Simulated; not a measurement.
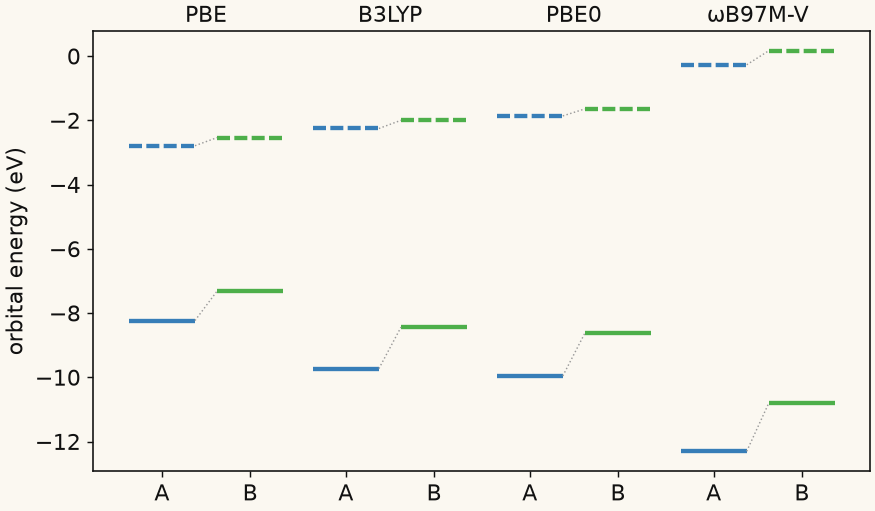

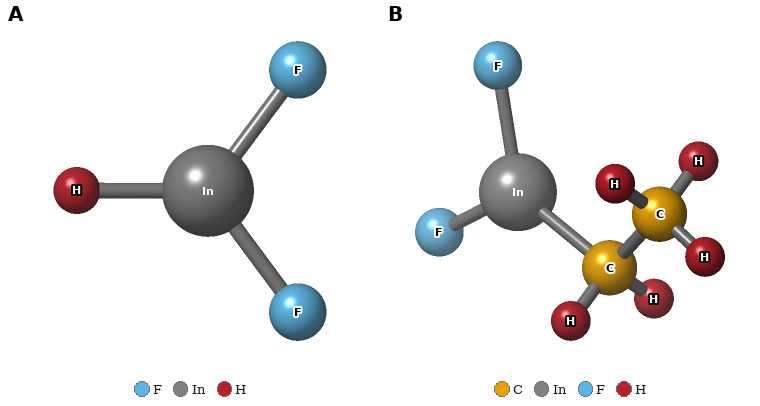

One change: A, InHF₂ (SMILES [F][InH][F]), becomes B, C₂H₅F₂In (SMILES C[CH2][In]([F])[F]). H on In is replaced by C₂H₅. HOMO (solid) and LUMO (dashed) computed in def2-TZVPP at PBE0-D4/def2-TZVP geometries, both minima by their frequencies, gas phase. Empty levels above zero depend strongly on the basis.

**What does the change do to HOMO and LUMO?**

PBE: the HOMO rises by 0.92 eV, the LUMO rises by 0.25 eV, and the separation goes from 5.44 to 4.78 eV. B3LYP: the HOMO rises by 1.29 eV, the LUMO rises by 0.26 eV, and the separation goes from 7.48 to 6.44 eV. PBE0: the HOMO rises by 1.33 eV, the LUMO rises by 0.22 eV, and the separation goes from 8.10 to 6.98 eV. ωB97M-V: the HOMO rises by 1.50 eV, the LUMO rises by 0.44 eV, and the separation goes from 12.03 to 10.97 eV.

**Do the functionals agree on the effect?**

They agree on the direction for both levels; the HOMO shift lies between 0.92 and 1.50 eV and the LUMO shift between 0.22 and 0.44 eV, while the separations themselves differ by up to 6.6 eV between functionals.

Caveats: core potentials past krypton; spin-orbit coupling is left out, and with In it can shift these values; one conformer of each flexible molecule.
